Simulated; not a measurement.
## Single-point calculation of K8MgNb6O24 (part 1 of 2)

The run: single-point calculation of K8MgNb6O24 (defect cell, 39 atoms in the cell). Method and program: DFT, HSE06, PAW, plane waves (unnamed code).

Figures and captions count atoms from 1; the log counts them from 0 in places.

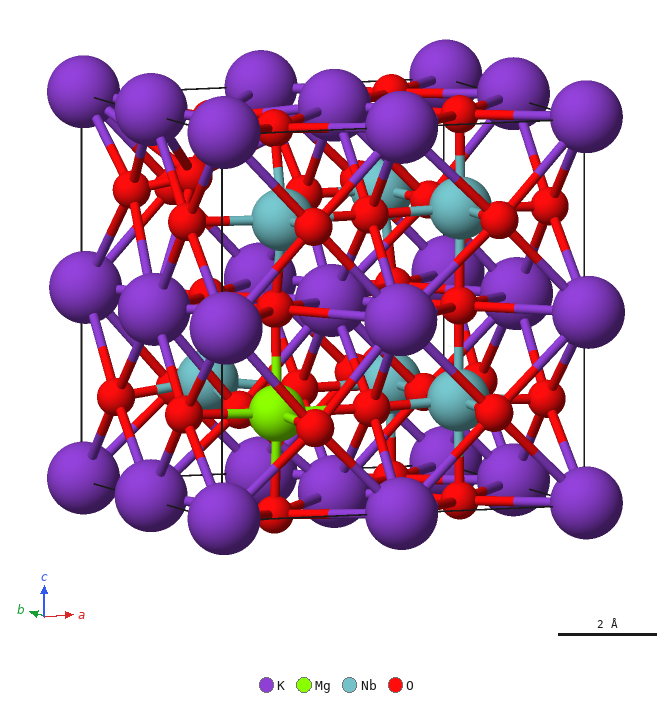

**Figure 1.** The input geometry (ball-and-stick view of the cell of the calculation, seen slightly off an axis).

**Input**
```yaml
crystal:
  lattice:
    - [7.972960, 0.000000, 0.000000]
    - [0.000000, 7.972960, 0.000000]
    - [0.000000, 0.000000, 7.972960]
  atoms:
    - { symbol: K, position: [0.006051, 0.001574, 0.005446] }
    - { symbol: K, position: [0.009764, 0.995988, 0.499485] }
    - { symbol: K, position: [0.990698, 0.480719, 0.015167] }
    - { symbol: K, position: [0.004418, 0.493997, 0.495713] }
    - { symbol: K, position: [0.493740, 0.995559, 0.999591] }
    - { symbol: K, position: [0.490350, 0.992213, 0.501930] }
    - { symbol: K, position: [0.501243, 0.493649, 0.003842] }
    - { symbol: K, position: [0.494890, 0.496930, 0.498391] }
    - { symbol: Mg, position: [0.250311, 0.252735, 0.242439] }
    - { symbol: Nb, position: [0.251789, 0.217926, 0.746879] }
    - { symbol: Nb, position: [0.250127, 0.750368, 0.273791] }
    - { symbol: Nb, position: [0.747019, 0.243729, 0.257186] }
    - { symbol: Nb, position: [0.753381, 0.244969, 0.753964] }
    - { symbol: Nb, position: [0.753683, 0.746685, 0.249559] }
    - { symbol: Nb, position: [0.729994, 0.743328, 0.750073] }
    - { symbol: O, position: [0.252593, 0.278447, 0.977228] }
    - { symbol: O, position: [0.253132, 0.273461, 0.510328] }
    - { symbol: O, position: [0.247481, 0.719604, 0.955618] }
    - { symbol: O, position: [0.245996, 0.737268, 0.494287] }
    - { symbol: O, position: [0.750052, 0.243277, 0.997077] }
    - { symbol: O, position: [0.748534, 0.243294, 0.501850] }
    - { symbol: O, position: [0.756162, 0.744940, 0.998237] }
    - { symbol: O, position: [0.762163, 0.745975, 0.498733] }
    - { symbol: O, position: [0.990581, 0.245266, 0.250059] }
    - { symbol: O, position: [0.002917, 0.255633, 0.747101] }
    - { symbol: O, position: [0.999064, 0.751581, 0.241884] }
    - { symbol: O, position: [0.038628, 0.741826, 0.777903] }
    - { symbol: O, position: [0.507191, 0.245655, 0.246205] }
    - { symbol: O, position: [0.505751, 0.254071, 0.746108] }
    - { symbol: O, position: [0.503225, 0.747554, 0.243200] }
    - { symbol: O, position: [0.511696, 0.738704, 0.747748] }
    - { symbol: O, position: [0.252832, 0.988935, 0.231264] }
    - { symbol: O, position: [0.251077, 0.996958, 0.751776] }
    - { symbol: O, position: [0.246964, 0.513957, 0.223560] }
    - { symbol: O, position: [0.181418, 0.670029, 0.815634] }
    - { symbol: O, position: [0.748836, 0.993722, 0.250132] }
    - { symbol: O, position: [0.763589, 0.995260, 0.748483] }
    - { symbol: O, position: [0.749233, 0.497083, 0.251052] }
    - { symbol: O, position: [0.763753, 0.496619, 0.748465] }
  symmetry: { detect: false }
kpoints:
  mp_grid: { grid: [1, 1, 1], shift: [0.25, 0.25, 0.25] }
hamiltonian:
  xc: hse06
scf:
  occupations: { method: fermi_dirac, width: 0.01 }
output:
  forces: true
  eigenvalues: true
  populations: true
  eigenstates: { kpoints: [[0.25, 0.25, 0.25]], e_range: [-6.0, 6.0], localisation: true }
```

Machine: 8 threads of Intel Xeon @ 2.50GHz, 14 GiB of memory available, shared host.

Launch command:
```bash
dft run in.yaml --threads 8 --pin off --max-ram 13300MiB --runs-dir r --events-out ev --progress --plain
```

**Output**
```
Pseudopotentials: kind: paw
Functional definition: HSE06
  parameter a = 0.25
  parameter omega = 0.11/bohr
  exchange = pbe_x - a*pbe_x_sr(omega) + a*exact_x_sr(omega)
  correlation = pbe_c
Crystal: 39 atoms, lattice volume = 506.826 Å³
Basis set: ecut = 420 eV, 9843 PW (Γ), exchange–correlation on 108×108×108 points (8 copies of the dense FFT grid, shifted against one another)
Bands: 191, of which v1, the nominal top of the filled ones, is band 152 counted from 1 (151 counted from 0)
Symmetry: 1 space group operations
k-points: 1
Non-local potential: K, projectors of the file, l = 0: 3, l = 1: 2, l = 2: 2
Non-local potential: Mg, projectors of the file, l = 0: 3, l = 1: 2, l = 2: 1
Non-local potential: Nb, projectors of the file, l = 0: 3, l = 1: 2, l = 2: 2, l = 3: 1
Non-local potential: O, projectors of the file, l = 0: 2, l = 1: 2, l = 2: 1
PAW form: soft (Blöchl's): semilocal exchange-correlation on the pseudo side does not see the compensation charge
PAW frozen core: K, regenerated for the run's functional, and the local potential with it (the file was generated under x = pbe(κ = 0.804, μ = 0.2195149727645171), c = pbe(β = 0.06672455060314922))
PAW frozen core: Mg, regenerated for the run's functional, and the local potential with it (the file was generated under x = pbe(κ = 0.804, μ = 0.2195149727645171), c = pbe(β = 0.06672455060314922))
PAW frozen core: Nb, regenerated for the run's functional, and the local potential with it (the file was generated under x = pbe(κ = 0.804, μ = 0.2195149727645171), c = pbe(β = 0.06672455060314922))
PAW frozen core: O, regenerated for the run's functional, and the local potential with it (the file was generated under x = pbe(κ = 0.804, μ = 0.2195149727645171), c = pbe(β = 0.06672455060314922))
PAW one-centre angular grid: K, 110 points (default); XC on 64 Gauss nodes
PAW one-centre angular grid: Mg, 110 points (default); XC on 96 Gauss nodes
PAW one-centre angular grid: Nb, 590 points (default); XC on 64 Gauss nodes
PAW one-centre angular grid: O, 110 points (default); XC on 96 Gauss nodes
Initial density: superposition of atomic densities (neutral atoms: chi_scale 0, normalization atom), corrected by the library's trained network
Initial wavefunctions: pseudopotential atomic-orbital guess
Functional: x = pbe(κ = 0.804, μ = 0.2195149727645171), c = pbe(β = 0.06672455060314922), warm-up for x = pbe(κ = 0.804, μ = 0.2195149727645171) + 0.25 (exact − pbe) at short range (hse, ω = 0.20786987370883472 Å⁻¹), c = pbe(β = 0.06672455060314922); HSE06 as pw.x's `hse` composes it (authors' and Libxc's form: `xc: wpbeh`)
```
